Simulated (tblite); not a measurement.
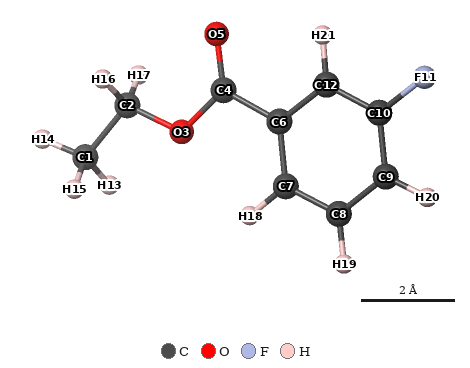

The input geometry (ball-and-stick view, seen at a tilt; atoms are numbered from 1 in the order of the input).

Run report: C9H9FO2, geometry relaxation

System: C9H9FO2, SMILES CCOC(=O)c1cccc(F)c1.
Method: GFN2-xTB geometry optimisation, gas phase (tblite 0.8.0).

The program's output
```
step      E/eV     max force
  0    -999.35279    1.665
  1    -999.41292    1.494
  2    -999.43413    0.404
  3    -999.44180    0.163
  4    -999.44587    0.137
  5    -999.44771    0.146
  6    -999.44896    0.066
  7    -999.44940    0.047
  8    -999.44970    0.044
  9    -999.44996    0.041
 10    -999.45019    0.032
 11    -999.45019    0.032
 12    -999.45028    0.026
 13    -999.45039    0.035
 14    -999.45043    0.036
 15    -999.45050    0.035
 16    -999.45064    0.021
 17    -999.45070    0.016
 18    -999.45075    0.013
 19    -999.45078    0.014
 20    -999.45080    0.011
 21    -999.45082    0.007
 22    -999.45082    0.006
 23    -999.45083    0.004
 24    -999.45083    0.005
 25    -999.45083    0.005
 26    -999.45084    0.004
 27    -999.45084    0.004
```

Trajectory as extended XYZ (Å, eV, eV/Å), 5 of the 12 frames kept, from step=0 to step=27
```
21
Properties=species:S:1:pos:R:3:forces:R:3 step=0 energy=-999.35279
C     3.7145    0.6279    0.1341   -0.2380   0.6440   0.3260
C     2.7553   -0.4935   -0.2360    0.6220  -0.0180   0.8590
O     1.4267   -0.0225   -0.0782   -0.5480  -0.9310  -0.4820
C     0.4645   -0.9305   -0.3851    0.1240  -0.6550   0.0480
O     0.6660   -2.0879   -0.7307    0.0720   1.6150   0.3980
C    -0.8991   -0.3610   -0.2035   -0.3330   0.3200   0.0370
C    -1.1021    0.9673    0.2126   -0.3980  -0.0940   0.0240
C    -2.3952    1.4648    0.3708    0.0340  -0.6450  -0.2200
C    -3.4888    0.6332    0.1022   -0.0270   0.4410   0.1670
C    -3.2855   -0.6756   -0.3075    0.7370   0.3140   0.0690
F    -4.3376   -1.4635   -0.5674   -0.1210  -0.0470   0.0020
C    -2.0002   -1.1844   -0.4639   -0.1570   0.3270   0.0870
H     3.5341    1.4974   -0.5051    0.1240  -0.2080  -0.0310
H     4.7520    0.3118    0.0370   -0.1970  -0.0150   0.0060
H     3.5276    0.9749    1.1645    0.1400  -0.3230  -0.3600
H     2.9214   -1.3465    0.4583   -0.1480   0.1850  -0.4500
H     2.9337   -0.8047   -1.2597   -0.1020  -0.2300  -0.2360
H    -0.2638    1.6163    0.4282   -0.0090  -0.2020  -0.0900
H    -2.5594    2.4895    0.6958    0.0530  -0.3190  -0.1030
H    -4.5035    1.0075    0.2188    0.2350  -0.1150  -0.0430
H    -1.8696   -2.2036   -0.7855    0.1390  -0.0440  -0.0110
21
Properties=species:S:1:pos:R:3:forces:R:3 step=7 energy=-999.44940
C     3.7024    0.6475    0.1413    0.0070  -0.0120  -0.0030
C     2.7673   -0.4919   -0.2222    0.0050   0.0070  -0.0130
O     1.4184   -0.0373   -0.0899    0.0080  -0.0040   0.0100
C     0.4571   -0.9225   -0.3714   -0.0060   0.0130  -0.0070
O     0.6740   -2.0554   -0.7254    0.0280   0.0220   0.0110
C    -0.9074   -0.3523   -0.1999    0.0070  -0.0030   0.0070
C    -1.1123    0.9608    0.2145    0.0120   0.0150   0.0080
C    -2.3982    1.4476    0.3647    0.0130   0.0290   0.0110
C    -3.4923    0.6407    0.1057   -0.0080   0.0110  -0.0030
C    -3.2704   -0.6613   -0.3065   -0.0130  -0.0250  -0.0080
F    -4.3306   -1.4515   -0.5613   -0.0250  -0.0190  -0.0040
C    -1.9992   -1.1747   -0.4635    0.0100  -0.0070   0.0010
H     3.5397    1.4963   -0.5185   -0.0190  -0.0180   0.0240
H     4.7319    0.3149    0.0395   -0.0140   0.0010  -0.0010
H     3.5345    0.9622    1.1683   -0.0200   0.0040  -0.0250
H     2.9183   -1.3537    0.4379   -0.0240  -0.0010  -0.0100
H     2.9298   -0.8220   -1.2547   -0.0200  -0.0100   0.0100
H    -0.2645    1.5941    0.4186    0.0260  -0.0130  -0.0060
H    -2.5539    2.4648    0.6877    0.0020   0.0280   0.0070
H    -4.5010    1.0047    0.2176   -0.0130  -0.0040  -0.0010
H    -1.8525   -2.1940   -0.7826    0.0440  -0.0140  -0.0100
21
Properties=species:S:1:pos:R:3:forces:R:3 step=14 energy=-999.45043
C     3.7014    0.6457    0.1408   -0.0040  -0.0040  -0.0010
C     2.7659   -0.4926   -0.2229   -0.0060   0.0040   0.0010
O     1.4186   -0.0345   -0.0883   -0.0040   0.0030   0.0050
C     0.4573   -0.9197   -0.3703    0.0000   0.0360   0.0030
O     0.6785   -2.0514   -0.7243    0.0010  -0.0160  -0.0020
C    -0.9082   -0.3513   -0.1988    0.0200  -0.0040   0.0050
C    -1.1119    0.9621    0.2156    0.0110  -0.0040  -0.0020
C    -2.3979    1.4494    0.3654    0.0100   0.0050   0.0020
C    -3.4913    0.6405    0.1052    0.0040   0.0020   0.0010
C    -3.2703   -0.6627   -0.3068    0.0070  -0.0070  -0.0010
F    -4.3316   -1.4521   -0.5610   -0.0090  -0.0080  -0.0020
C    -1.9985   -1.1756   -0.4634    0.0170   0.0020   0.0000
H     3.5358    1.4948   -0.5174   -0.0070  -0.0120   0.0030
H     4.7310    0.3145    0.0394   -0.0090   0.0030   0.0010
H     3.5302    0.9620    1.1666   -0.0080  -0.0070  -0.0100
H     2.9138   -1.3556    0.4363   -0.0130  -0.0010  -0.0010
H     2.9255   -0.8246   -1.2550   -0.0130  -0.0010  -0.0010
H    -0.2599    1.5911    0.4173    0.0010   0.0020   0.0020
H    -2.5532    2.4673    0.6879   -0.0040   0.0100   0.0020
H    -4.5009    1.0031    0.2169   -0.0040  -0.0010  -0.0020
H    -1.8435   -2.1937   -0.7836    0.0110  -0.0030  -0.0030
21
Properties=species:S:1:pos:R:3:forces:R:3 step=19 energy=-999.45078
C     3.6992    0.6434    0.1400   -0.0020   0.0090   0.0030
C     2.7630   -0.4933   -0.2231    0.0000   0.0010   0.0000
O     1.4181   -0.0314   -0.0865   -0.0060  -0.0050  -0.0030
C     0.4583   -0.9167   -0.3697   -0.0070  -0.0080   0.0040
O     0.6799   -2.0488   -0.7235    0.0060   0.0130   0.0010
C    -0.9062   -0.3501   -0.1977   -0.0030   0.0040  -0.0010
C    -1.1097    0.9635    0.2162   -0.0030   0.0040   0.0050
C    -2.3960    1.4505    0.3657    0.0000  -0.0030  -0.0010
C    -3.4881    0.6395    0.1053   -0.0040   0.0030  -0.0010
C    -3.2672   -0.6641   -0.3065    0.0040   0.0010  -0.0020
F    -4.3295   -1.4525   -0.5610    0.0070  -0.0040   0.0000
C    -1.9949   -1.1760   -0.4633    0.0000   0.0060   0.0020
H     3.5313    1.4917   -0.5179    0.0010   0.0020  -0.0070
H     4.7294    0.3145    0.0396   -0.0060  -0.0030   0.0000
H     3.5250    0.9594    1.1649    0.0020  -0.0010   0.0070
H     2.9074   -1.3565    0.4363    0.0020  -0.0080  -0.0060
H     2.9183   -0.8247   -1.2560    0.0010  -0.0090   0.0000
H    -0.2580    1.5926    0.4184    0.0010   0.0000   0.0000
H    -2.5536    2.4687    0.6875    0.0030  -0.0050  -0.0020
H    -4.4984    1.0010    0.2155   -0.0010   0.0000   0.0010
H    -1.8373   -2.1937   -0.7845    0.0060   0.0030   0.0010
21
Properties=species:S:1:pos:R:3:forces:R:3 step=27 energy=-999.45084
C     3.6981    0.6433    0.1399    0.0020   0.0010   0.0000
C     2.7625   -0.4938   -0.2234    0.0020   0.0000   0.0000
O     1.4180   -0.0313   -0.0861    0.0000  -0.0030   0.0000
C     0.4581   -0.9162   -0.3691   -0.0020   0.0000   0.0000
O     0.6802   -2.0480   -0.7237   -0.0010   0.0010   0.0000
C    -0.9059   -0.3491   -0.1971    0.0000   0.0020   0.0000
C    -1.1097    0.9643    0.2170    0.0000   0.0020   0.0010
C    -2.3962    1.4506    0.3656   -0.0010   0.0000   0.0000
C    -3.4882    0.6395    0.1049   -0.0010   0.0000   0.0000
C    -3.2666   -0.6640   -0.3068    0.0020   0.0000   0.0000
F    -4.3275   -1.4542   -0.5611    0.0000   0.0010   0.0000
C    -1.9941   -1.1750   -0.4631    0.0020  -0.0010   0.0010
H     3.5306    1.4915   -0.5185    0.0000  -0.0020  -0.0020
H     4.7279    0.3138    0.0397    0.0020   0.0000   0.0000
H     3.5241    0.9593    1.1650   -0.0010  -0.0020   0.0010
H     2.9070   -1.3580    0.4349    0.0010   0.0000   0.0000
H     2.9174   -0.8262   -1.2561    0.0000   0.0010  -0.0010
H    -0.2580    1.5934    0.4191    0.0000   0.0030   0.0020
H    -2.5536    2.4688    0.6871   -0.0020  -0.0010  -0.0010
H    -4.4985    1.0006    0.2154   -0.0020   0.0000   0.0000
H    -1.8346   -2.1923   -0.7840    0.0000  -0.0030  -0.0010
```

The run was set up as follows.

Input
```
{"job": {"xc": "GFN2-xTB", "basis": "xTB", "kind": "relax"}, "charge": 0, "multiplicity": 1}
C      3.714500     0.627900     0.134100
C      2.755300    -0.493500    -0.236000
O      1.426700    -0.022500    -0.078200
C      0.464500    -0.930500    -0.385100
O      0.666000    -2.087900    -0.730700
C     -0.899100    -0.361000    -0.203500
C     -1.102100     0.967300     0.212600
C     -2.395200     1.464800     0.370800
C     -3.488800     0.633200     0.102200
C     -3.285500    -0.675600    -0.307500
F     -4.337600    -1.463500    -0.567400
C     -2.000200    -1.184400    -0.463900
H      3.534100     1.497400    -0.505100
H      4.752000     0.311800     0.037000
H      3.527600     0.974900     1.164500
H      2.921400    -1.346500     0.458300
H      2.933700    -0.804700    -1.259700
H     -0.263800     1.616300     0.428200
H     -2.559400     2.489500     0.695800
H     -4.503500     1.007500     0.218800
H     -1.869600    -2.203600    -0.785500
```

The first line tells a small driver script what to run in tblite; the rest is the geometry in Å.

Launch command:
```bash
OMP_NUM_THREADS=1 python <driver script> task.json out
```

Summary

- outcome: converged
- total energy: −999.4508 eV
- hardware: 1 CPU thread, shared host
- peak memory: 0.18 GiB

Timing: the GFN2-xTB geometry optimisation behind this (21 atoms in its input) took 0.25 s on one thread of Arm Neoverse V1. The machine was shared with other jobs.
